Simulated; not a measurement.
Run report: C₃H₈N, molecular dynamics (part 1 of 3)

The run: molecular dynamics of C₃H₈N, multiplicity 2. Method and program: UKS r2SCAN-D4/6-31G*.

It belongs to a series of runs on one base structure; here: dynamics from the highest image of the converged band. Figures and captions count atoms from 1; the log counts them from 0 in places.

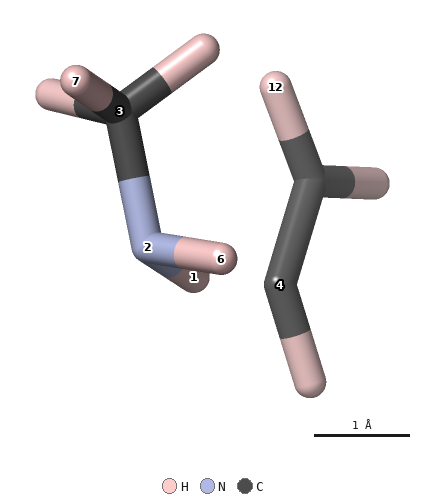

Figure 1. The input geometry (stick view, seen at a tilt; atoms are numbered from 1 in the order of the input).

### The input
```yaml
crystal:
  periodic: [false, false, false]
  atoms:
    - { symbol: H, position_ang: [-0.719201, -0.676268, 0.049491] }
    - { symbol: "N", position_ang: [-0.076276, -1.249272, 0.844781] }
    - { symbol: C, position_ang: [0.894396, -0.304382, 1.384697] }
    - { symbol: C, position_ang: [-1.093795, 0.068758, -1.124198] }
    - { symbol: C, position_ang: [-0.505057, 1.221567, -1.391502] }
    - { symbol: H, position_ang: [0.436446, -1.926978, 0.268798] }
    - { symbol: H, position_ang: [1.505558, -0.818285, 2.14037] }
    - { symbol: H, position_ang: [0.360673, 0.511225, 1.88518] }
    - { symbol: H, position_ang: [1.586221, 0.133509, 0.643676] }
    - { symbol: H, position_ang: [-1.890818, -0.422336, -1.683325] }
    - { symbol: H, position_ang: [-0.790008, 1.835068, -2.252589] }
    - { symbol: H, position_ang: [0.291761, 1.627494, -0.76538] }
magnetization:
  spin_polarized: true
  initial_magnetization: 1
basis:
  gaussian: { orbitals: "6-31G*" }
hamiltonian:
  xc: r2scan
  dispersion: d4
md:
  timestep: 0.5
  n_steps: 200
  ensemble: nve
  temperature: 300.0
  initial_velocities: maxwell_boltzmann
  seed: 10210
```

Launch command:
```bash
dft run input.yaml --threads 2 --pin off --max-ram 3072MiB --backend cpu --events-out ev --progress --plain --runs-dir out
```

### Log
```
Engine: dft, aarch64-unknown-linux-gnu
Functional definition: r2SCAN
  parameter k0 = 0.174
  parameter k1 = 0.065
  parameter a1 = 4.9479
  exchange = r2scan_x(k0 = k0, k1 = k1, a1 = a1)
  correlation = r2scan_c
1037 factors; their error is unknown
mean field evaluation 1: about -4717.1830 eV, gradient 4.0e1 eV
mean field evaluation 2: about -4711.4936 eV, gradient 5.2e1 eV
mean field evaluation 4: about -4724.7093 eV, gradient 2.7e0 eV
mean field evaluation 8: about -4724.7521 eV, gradient 1.9e-1 eV
mean field evaluation 16: about -4724.6788 eV, gradient 2.2e-3 eV
mean field -4724.67883008 eV, -173.6287445030 hartree, gradient 3.4e-5 eV, S^2 0.765494; 0 other end points of the search recorded, 0 dependent functions left out
the calculation of the forces begins
reference -4724.67883742 eV, -173.6287447728 hartree; 17, 16 occupied and 59, 60 virtual orbitals, 1037 factors
md step     0: t =     0.00 fs  T =   300.0 K  F+E_penalty+E_count = -4724.72425145 eV  E_kin = 0.387780 eV  conserved = -4724.33647146 eV  (38 SCF iters)
these checks for a lower state are left out or cut short: starts, cluster_reference, orbital_swaps, neighbouring_geometries, increment
1037 factors; their error is unknown
mean field -4724.66332638 eV, -173.6281747528 hartree, gradient 1.4e-5 eV, S^2 0.765164; 0 other end points of the search recorded, 0 dependent functions left out
the calculation of the forces begins
reference -4724.66333371 eV, -173.6281750220 hartree; 17, 16 occupied and 59, 60 virtual orbitals, 1037 factors
md step     1: t =     0.50 fs  T =   288.2 K  F+E_penalty+E_count = -4724.70872845 eV  E_kin = 0.372480 eV  conserved = -4724.33624890 eV  (42 SCF iters)
[... from here on the SCF iterations and repeated set-up lines of each step are left out, up to the last step ...]
md step     2: t =     1.00 fs  T =   255.8 K  F+E_penalty+E_count = -4724.66620309 eV  E_kin = 0.330687 eV  conserved = -4724.33551611 eV  (43 SCF iters)
md step     3: t =     1.50 fs  T =   211.9 K  F+E_penalty+E_count = -4724.60836242 eV  E_kin = 0.273868 eV  conserved = -4724.33449451 eV  (45 SCF iters)
md step     4: t =     2.00 fs  T =   168.5 K  F+E_penalty+E_count = -4724.55127866 eV  E_kin = 0.217741 eV  conserved = -4724.33353807 eV  (44 SCF iters)
md step     5: t =     2.50 fs  T =   136.8 K  F+E_penalty+E_count = -4724.50989164 eV  E_kin = 0.176888 eV  conserved = -4724.33300328 eV  (44 SCF iters)
md step     6: t =     3.00 fs  T =   123.4 K  F+E_penalty+E_count = -4724.49255082 eV  E_kin = 0.159474 eV  conserved = -4724.33307720 eV  (44 SCF iters)
md step     7: t =     3.50 fs  T =   127.3 K  F+E_penalty+E_count = -4724.49816605 eV  E_kin = 0.164486 eV  conserved = -4724.33368030 eV  (43 SCF iters)
md step     8: t =     4.00 fs  T =   141.5 K  F+E_penalty+E_count = -4724.51739867 eV  E_kin = 0.182879 eV  conserved = -4724.33451922 eV  (43 SCF iters)
md step     9: t =     4.50 fs  T =   156.2 K  F+E_penalty+E_count = -4724.53712793 eV  E_kin = 0.201883 eV  conserved = -4724.33524538 eV  (43 SCF iters)
md step    10: t =     5.00 fs  T =   162.7 K  F+E_penalty+E_count = -4724.54585556 eV  E_kin = 0.210254 eV  conserved = -4724.33560141 eV  (43 SCF iters)
md step    11: t =     5.50 fs  T =   156.5 K  F+E_penalty+E_count = -4724.53781280 eV  E_kin = 0.202330 eV  conserved = -4724.33548287 eV  (44 SCF iters)
md step    12: t =     6.00 fs  T =   139.1 K  F+E_penalty+E_count = -4724.51469660 eV  E_kin = 0.179756 eV  conserved = -4724.33494012 eV  (44 SCF iters)
md step    13: t =     6.50 fs  T =   116.6 K  F+E_penalty+E_count = -4724.48490384 eV  E_kin = 0.150741 eV  conserved = -4724.33416303 eV  (45 SCF iters)
md step    14: t =     7.00 fs  T =    98.3 K  F+E_penalty+E_count = -4724.46051008 eV  E_kin = 0.127067 eV  conserved = -4724.33344312 eV  (45 SCF iters)
md step    15: t =     7.50 fs  T =    92.5 K  F+E_penalty+E_count = -4724.45269109 eV  E_kin = 0.119619 eV  conserved = -4724.33307207 eV  (46 SCF iters)
md step    16: t =     8.00 fs  T =   103.7 K  F+E_penalty+E_count = -4724.46721846 eV  E_kin = 0.134022 eV  conserved = -4724.33319649 eV  (44 SCF iters)
md step    17: t =     8.50 fs  T =   130.3 K  F+E_penalty+E_count = -4724.50219217 eV  E_kin = 0.168450 eV  conserved = -4724.33374194 eV  (39 SCF iters)
md step    18: t =     9.00 fs  T =   166.0 K  F+E_penalty+E_count = -4724.54911405 eV  E_kin = 0.214632 eV  conserved = -4724.33448188 eV  (45 SCF iters)
md step    19: t =     9.50 fs  T =   202.0 K  F+E_penalty+E_count = -4724.59632139 eV  E_kin = 0.261142 eV  conserved = -4724.33517982 eV  (45 SCF iters)
md step    20: t =    10.00 fs  T =   229.8 K  F+E_penalty+E_count = -4724.63270677 eV  E_kin = 0.297029 eV  conserved = -4724.33567751 eV  (45 SCF iters)
md step    21: t =    10.50 fs  T =   243.3 K  F+E_penalty+E_count = -4724.65033979 eV  E_kin = 0.314445 eV  conserved = -4724.33589482 eV  (45 SCF iters)
md step    22: t =    11.00 fs  T =   239.9 K  F+E_penalty+E_count = -4724.64586472 eV  E_kin = 0.310069 eV  conserved = -4724.33579584 eV  (44 SCF iters)
md step    23: t =    11.50 fs  T =   221.0 K  F+E_penalty+E_count = -4724.62108202 eV  E_kin = 0.285698 eV  conserved = -4724.33538414 eV  (44 SCF iters)
md step    24: t =    12.00 fs  T =   191.9 K  F+E_penalty+E_count = -4724.58278220 eV  E_kin = 0.248049 eV  conserved = -4724.33473324 eV  (44 SCF iters)
md step    25: t =    12.50 fs  T =   160.5 K  F+E_penalty+E_count = -4724.54144101 eV  E_kin = 0.207429 eV  conserved = -4724.33401214 eV  (45 SCF iters)
md step    26: t =    13.00 fs  T =   135.4 K  F+E_penalty+E_count = -4724.50846923 eV  E_kin = 0.175005 eV  conserved = -4724.33346422 eV  (46 SCF iters)
md step    27: t =    13.50 fs  T =   123.1 K  F+E_penalty+E_count = -4724.49242390 eV  E_kin = 0.159108 eV  conserved = -4724.33331608 eV  (46 SCF iters)
md step    28: t =    14.00 fs  T =   125.3 K  F+E_penalty+E_count = -4724.49559426 eV  E_kin = 0.161945 eV  conserved = -4724.33364963 eV  (44 SCF iters)
md step    29: t =    14.50 fs  T =   138.1 K  F+E_penalty+E_count = -4724.51284972 eV  E_kin = 0.178526 eV  conserved = -4724.33432412 eV  (46 SCF iters)
md step    30: t =    15.00 fs  T =   153.8 K  F+E_penalty+E_count = -4724.53385110 eV  E_kin = 0.198830 eV  conserved = -4724.33502136 eV  (44 SCF iters)
md step    31: t =    15.50 fs  T =   164.4 K  F+E_penalty+E_count = -4724.54789607 eV  E_kin = 0.212489 eV  conserved = -4724.33540716 eV  (43 SCF iters)
md step    32: t =    16.00 fs  T =   165.3 K  F+E_penalty+E_count = -4724.54897095 eV  E_kin = 0.213654 eV  conserved = -4724.33531650 eV  (44 SCF iters)
md step    33: t =    16.50 fs  T =   157.3 K  F+E_penalty+E_count = -4724.53823777 eV  E_kin = 0.203390 eV  conserved = -4724.33484808 eV  (44 SCF iters)
md step    34: t =    17.00 fs  T =   145.7 K  F+E_penalty+E_count = -4724.52257146 eV  E_kin = 0.188277 eV  conserved = -4724.33429424 eV  (45 SCF iters)
md step    35: t =    17.50 fs  T =   136.4 K  F+E_penalty+E_count = -4724.51021939 eV  E_kin = 0.176281 eV  conserved = -4724.33393850 eV  (40 SCF iters)
md step    36: t =    18.00 fs  T =   133.6 K  F+E_penalty+E_count = -4724.50654921 eV  E_kin = 0.172670 eV  conserved = -4724.33387916 eV  (44 SCF iters)
md step    37: t =    18.50 fs  T =   138.1 K  F+E_penalty+E_count = -4724.51246937 eV  E_kin = 0.178447 eV  conserved = -4724.33402261 eV  (44 SCF iters)
md step    38: t =    19.00 fs  T =   148.1 K  F+E_penalty+E_count = -4724.52568903 eV  E_kin = 0.191470 eV  conserved = -4724.33421905 eV  (43 SCF iters)
md step    39: t =    19.50 fs  T =   161.3 K  F+E_penalty+E_count = -4724.54293292 eV  E_kin = 0.208551 eV  conserved = -4724.33438164 eV  (43 SCF iters)
md step    40: t =    20.00 fs  T =   175.5 K  F+E_penalty+E_count = -4724.56133690 eV  E_kin = 0.226832 eV  conserved = -4724.33450500 eV  (43 SCF iters)
md step    41: t =    20.50 fs  T =   188.8 K  F+E_penalty+E_count = -4724.57866764 eV  E_kin = 0.244054 eV  conserved = -4724.33461403 eV  (43 SCF iters)
md step    42: t =    21.00 fs  T =   199.9 K  F+E_penalty+E_count = -4724.59305047 eV  E_kin = 0.258338 eV  conserved = -4724.33471294 eV  (43 SCF iters)
md step    43: t =    21.50 fs  T =   207.5 K  F+E_penalty+E_count = -4724.60293933 eV  E_kin = 0.268167 eV  conserved = -4724.33477187 eV  (42 SCF iters)
md step    44: t =    22.00 fs  T =   211.1 K  F+E_penalty+E_count = -4724.60755843 eV  E_kin = 0.272814 eV  conserved = -4724.33474416 eV  (42 SCF iters)
md step    45: t =    22.50 fs  T =   211.2 K  F+E_penalty+E_count = -4724.60757691 eV  E_kin = 0.272981 eV  conserved = -4724.33459620 eV  (42 SCF iters)
md step    46: t =    23.00 fs  T =   209.8 K  F+E_penalty+E_count = -4724.60557055 eV  E_kin = 0.271236 eV  conserved = -4724.33433429 eV  (44 SCF iters)
md step    47: t =    23.50 fs  T =   210.3 K  F+E_penalty+E_count = -4724.60588479 eV  E_kin = 0.271871 eV  conserved = -4724.33401391 eV  (44 SCF iters)
md step    48: t =    24.00 fs  T =   216.6 K  F+E_penalty+E_count = -4724.61376463 eV  E_kin = 0.280034 eV  conserved = -4724.33373027 eV  (43 SCF iters)
md step    49: t =    24.50 fs  T =   232.3 K  F+E_penalty+E_count = -4724.63391285 eV  E_kin = 0.300319 eV  conserved = -4724.33359367 eV  (43 SCF iters)
md step    50: t =    25.00 fs  T =   259.3 K  F+E_penalty+E_count = -4724.66887778 eV  E_kin = 0.335182 eV  conserved = -4724.33369557 eV  (43 SCF iters)
md step    51: t =    25.50 fs  T =   296.8 K  F+E_penalty+E_count = -4724.71776899 eV  E_kin = 0.383680 eV  conserved = -4724.33408881 eV  (43 SCF iters)
md step    52: t =    26.00 fs  T =   341.0 K  F+E_penalty+E_count = -4724.77555347 eV  E_kin = 0.440746 eV  conserved = -4724.33480791 eV  (42 SCF iters)
md step    53: t =    26.50 fs  T =   384.3 K  F+E_penalty+E_count = -4724.83263365 eV  E_kin = 0.496739 eV  conserved = -4724.33589432 eV  (42 SCF iters)
md step    54: t =    27.00 fs  T =   415.6 K  F+E_penalty+E_count = -4724.87451197 eV  E_kin = 0.537218 eV  conserved = -4724.33729391 eV  (39 SCF iters)
md step    55: t =    27.50 fs  T =   421.4 K  F+E_penalty+E_count = -4724.88321930 eV  E_kin = 0.544654 eV  conserved = -4724.33856513 eV  (42 SCF iters)
md step    56: t =    28.00 fs  T =   391.1 K  F+E_penalty+E_count = -4724.84432824 eV  E_kin = 0.505568 eV  conserved = -4724.33876066 eV  (42 SCF iters)
md step    57: t =    28.50 fs  T =   327.9 K  F+E_penalty+E_count = -4724.76076668 eV  E_kin = 0.423830 eV  conserved = -4724.33693716 eV  (42 SCF iters)
md step    58: t =    29.00 fs  T =   256.3 K  F+E_penalty+E_count = -4724.66483631 eV  E_kin = 0.331315 eV  conserved = -4724.33352164 eV  (43 SCF iters)
md step    59: t =    29.50 fs  T =   215.6 K  F+E_penalty+E_count = -4724.60960078 eV  E_kin = 0.278642 eV  conserved = -4724.33095854 eV  (41 SCF iters)
md step    60: t =    30.00 fs  T =   233.4 K  F+E_penalty+E_count = -4724.63317833 eV  E_kin = 0.301637 eV  conserved = -4724.33154131 eV  (41 SCF iters)
md step    61: t =    30.50 fs  T =   303.5 K  F+E_penalty+E_count = -4724.72689079 eV  E_kin = 0.392295 eV  conserved = -4724.33459529 eV  (40 SCF iters)
md step    62: t =    31.00 fs  T =   392.2 K  F+E_penalty+E_count = -4724.84443292 eV  E_kin = 0.506974 eV  conserved = -4724.33745897 eV  (41 SCF iters)
md step    63: t =    31.50 fs  T =   464.8 K  F+E_penalty+E_count = -4724.93939247 eV  E_kin = 0.600836 eV  conserved = -4724.33855691 eV  (41 SCF iters)
md step    64: t =    32.00 fs  T =   504.2 K  F+E_penalty+E_count = -4724.98982851 eV  E_kin = 0.651687 eV  conserved = -4724.33814125 eV  (42 SCF iters)
md step    65: t =    32.50 fs  T =   510.4 K  F+E_penalty+E_count = -4724.99694296 eV  E_kin = 0.659804 eV  conserved = -4724.33713868 eV  (42 SCF iters)
md step    66: t =    33.00 fs  T =   492.2 K  F+E_penalty+E_count = -4724.97248754 eV  E_kin = 0.636277 eV  conserved = -4724.33621061 eV  (42 SCF iters)
md step    67: t =    33.50 fs  T =   458.9 K  F+E_penalty+E_count = -4724.92880768 eV  E_kin = 0.593236 eV  conserved = -4724.33557136 eV  (43 SCF iters)
md step    68: t =    34.00 fs  T =   417.7 K  F+E_penalty+E_count = -4724.87508842 eV  E_kin = 0.539941 eV  conserved = -4724.33514739 eV  (43 SCF iters)
md step    69: t =    34.50 fs  T =   373.9 K  F+E_penalty+E_count = -4724.81800889 eV  E_kin = 0.483256 eV  conserved = -4724.33475246 eV  (44 SCF iters)
md step    70: t =    35.00 fs  T =   332.6 K  F+E_penalty+E_count = -4724.76418585 eV  E_kin = 0.429951 eV  conserved = -4724.33423458 eV  (44 SCF iters)
md step    71: t =    35.50 fs  T =   300.6 K  F+E_penalty+E_count = -4724.72215771 eV  E_kin = 0.388570 eV  conserved = -4724.33358768 eV  (42 SCF iters)
md step    72: t =    36.00 fs  T =   285.7 K  F+E_penalty+E_count = -4724.70222326 eV  E_kin = 0.369232 eV  conserved = -4724.33299168 eV  (42 SCF iters)
md step    73: t =    36.50 fs  T =   294.7 K  F+E_penalty+E_count = -4724.71361459 eV  E_kin = 0.380890 eV  conserved = -4724.33272452 eV  (38 SCF iters)
md step    74: t =    37.00 fs  T =   330.6 K  F+E_penalty+E_count = -4724.76034100 eV  E_kin = 0.427355 eV  conserved = -4724.33298592 eV  (41 SCF iters)
md step    75: t =    37.50 fs  T =   390.3 K  F+E_penalty+E_count = -4724.83827698 eV  E_kin = 0.504501 eV  conserved = -4724.33377642 eV  (40 SCF iters)
md step    76: t =    38.00 fs  T =   464.4 K  F+E_penalty+E_count = -4724.93523021 eV  E_kin = 0.600280 eV  conserved = -4724.33495017 eV  (40 SCF iters)
md step    77: t =    38.50 fs  T =   539.1 K  F+E_penalty+E_count = -4725.03327439 eV  E_kin = 0.696902 eV  conserved = -4724.33637281 eV  (41 SCF iters)
md step    78: t =    39.00 fs  T =   598.2 K  F+E_penalty+E_count = -4725.11120577 eV  E_kin = 0.773249 eV  conserved = -4724.33795639 eV  (42 SCF iters)
md step    79: t =    39.50 fs  T =   624.5 K  F+E_penalty+E_count = -4725.14667357 eV  E_kin = 0.807226 eV  conserved = -4724.33944769 eV  (41 SCF iters)
md step    80: t =    40.00 fs  T =   604.0 K  F+E_penalty+E_count = -4725.12088782 eV  E_kin = 0.780773 eV  conserved = -4724.34011523 eV  (40 SCF iters)
md step    81: t =    40.50 fs  T =   534.9 K  F+E_penalty+E_count = -4725.03013508 eV  E_kin = 0.691384 eV  conserved = -4724.33875070 eV  (41 SCF iters)
md step    82: t =    41.00 fs  T =   438.8 K  F+E_penalty+E_count = -4724.90207313 eV  E_kin = 0.567133 eV  conserved = -4724.33493999 eV  (41 SCF iters)
md step    83: t =    41.50 fs  T =   362.0 K  F+E_penalty+E_count = -4724.79862857 eV  E_kin = 0.467919 eV  conserved = -4724.33071006 eV  (40 SCF iters)
md step    84: t =    42.00 fs  T =   351.3 K  F+E_penalty+E_count = -4724.78387511 eV  E_kin = 0.454136 eV  conserved = -4724.32973935 eV  (40 SCF iters)
md step    85: t =    42.50 fs  T =   417.2 K  F+E_penalty+E_count = -4724.87222086 eV  E_kin = 0.539221 eV  conserved = -4724.33299937 eV  (40 SCF iters)
md step    86: t =    43.00 fs  T =   524.3 K  F+E_penalty+E_count = -4725.01514505 eV  E_kin = 0.677740 eV  conserved = -4724.33740508 eV  (40 SCF iters)
md step    87: t =    43.50 fs  T =   622.0 K  F+E_penalty+E_count = -4725.14383970 eV  E_kin = 0.803967 eV  conserved = -4724.33987277 eV  (40 SCF iters)
md step    88: t =    44.00 fs  T =   676.8 K  F+E_penalty+E_count = -4725.21486860 eV  E_kin = 0.874890 eV  conserved = -4724.33997835 eV  (40 SCF iters)
md step    89: t =    44.50 fs  T =   681.7 K  F+E_penalty+E_count = -4725.22003640 eV  E_kin = 0.881221 eV  conserved = -4724.33881491 eV  (40 SCF iters)
md step    90: t =    45.00 fs  T =   646.3 K  F+E_penalty+E_count = -4725.17267440 eV  E_kin = 0.835354 eV  conserved = -4724.33732083 eV  (39 SCF iters)
md step    91: t =    45.50 fs  T =   586.3 K  F+E_penalty+E_count = -4725.09365712 eV  E_kin = 0.757793 eV  conserved = -4724.33586429 eV  (41 SCF iters)
md step    92: t =    46.00 fs  T =   518.6 K  F+E_penalty+E_count = -4725.00489741 eV  E_kin = 0.670366 eV  conserved = -4724.33453137 eV  (37 SCF iters)
md step    93: t =    46.50 fs  T =   459.2 K  F+E_penalty+E_count = -4724.92703694 eV  E_kin = 0.593593 eV  conserved = -4724.33344365 eV  (41 SCF iters)
md step    94: t =    47.00 fs  T =   421.0 K  F+E_penalty+E_count = -4724.87702407 eV  E_kin = 0.544222 eV  conserved = -4724.33280167 eV  (41 SCF iters)
md step    95: t =    47.50 fs  T =   411.7 K  F+E_penalty+E_count = -4724.86488312 eV  E_kin = 0.532149 eV  conserved = -4724.33273437 eV  (43 SCF iters)
md step    96: t =    48.00 fs  T =   432.1 K  F+E_penalty+E_count = -4724.89170646 eV  E_kin = 0.558523 eV  conserved = -4724.33318384 eV  (43 SCF iters)
md step    97: t =    48.50 fs  T =   476.9 K  F+E_penalty+E_count = -4724.95046360 eV  E_kin = 0.616500 eV  conserved = -4724.33396365 eV  (41 SCF iters)
md step    98: t =    49.00 fs  T =   536.8 K  F+E_penalty+E_count = -4725.02881137 eV  E_kin = 0.693894 eV  conserved = -4724.33491700 eV  (42 SCF iters)
md step    99: t =    49.50 fs  T =   600.0 K  F+E_penalty+E_count = -4725.11163234 eV  E_kin = 0.775608 eV  conserved = -4724.33602463 eV  (42 SCF iters)
md step   100: t =    50.00 fs  T =   653.3 K  F+E_penalty+E_count = -4725.18178635 eV  E_kin = 0.844447 eV  conserved = -4724.33733899 eV  (41 SCF iters)
md step   101: t =    50.50 fs  T =   681.8 K  F+E_penalty+E_count = -4725.22006673 eV  E_kin = 0.881322 eV  conserved = -4724.33874459 eV  (42 SCF iters)
md step   102: t =    51.00 fs  T =   671.6 K  F+E_penalty+E_count = -4725.20778305 eV  E_kin = 0.868102 eV  conserved = -4724.33968056 eV  (41 SCF iters)
md step   103: t =    51.50 fs  T =   616.3 K  F+E_penalty+E_count = -4725.13570326 eV  E_kin = 0.796602 eV  conserved = -4724.33910173 eV  (42 SCF iters)
md step   104: t =    52.00 fs  T =   528.3 K  F+E_penalty+E_count = -4725.01912957 eV  E_kin = 0.682923 eV  conserved = -4724.33620627 eV  (43 SCF iters)
md step   105: t =    52.50 fs  T =   444.6 K  F+E_penalty+E_count = -4724.90683911 eV  E_kin = 0.574712 eV  conserved = -4724.33212680 eV  (42 SCF iters)
md step   106: t =    53.00 fs  T =   411.2 K  F+E_penalty+E_count = -4724.86158618 eV  E_kin = 0.531459 eV  conserved = -4724.33012692 eV  (42 SCF iters)
md step   107: t =    53.50 fs  T =   449.4 K  F+E_penalty+E_count = -4724.91313120 eV  E_kin = 0.580924 eV  conserved = -4724.33220678 eV  (41 SCF iters)
```

Run time: the r2SCAN-D4/6-31G* dynamics run behind this (12 atoms in its input) took 20 min (wall time) on 2 threads of Arm Neoverse N1, with a peak memory of 0.25 GiB. The host was shared with other jobs. The program was a development build.
